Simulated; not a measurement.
# Layer-resolved density of states of CrI₃ monolayer

The density of states of CrI₃ monolayer, projected onto the atoms of each layer (PBE-D3(BJ), 12 × 12 k-points in the plane). Symbols along the top name the layers, the dashed line is the valence edge. The brightest or darkest 1 % of values share one colour.

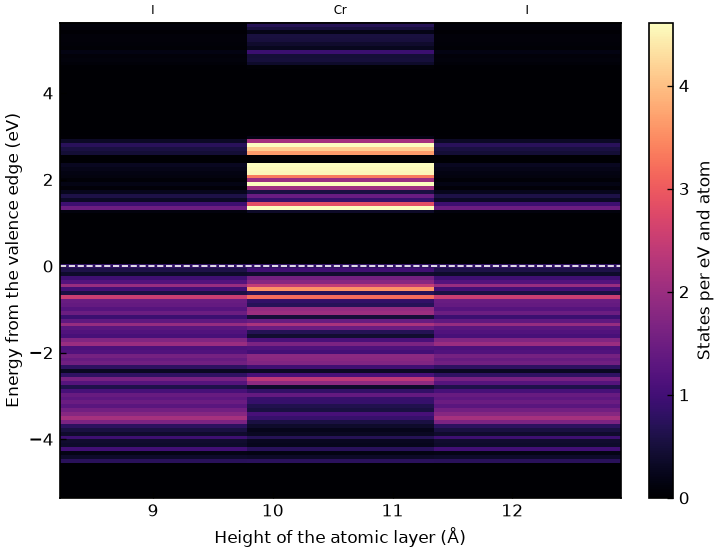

On this mesh of k-points the gap is 1.28 eV, and no layer has states in it. In the top 1 eV of the valence band the Cr layer at 10.6 Å has the most states per atom (1.58 per eV), in the lowest 1 eV of the conduction band the Cr layer at 10.6 Å (2.75). Spin–orbit coupling is left out.

Values given without a source come from calculations.

Run time: 3.6 min on 4 threads of Arm Neoverse V2, shared host (SCF, bands and DOS, PBE-D3(BJ), spin-polarised, CrI3, 8 atoms, k-mesh 12×12×1, cutoff 420 eV).
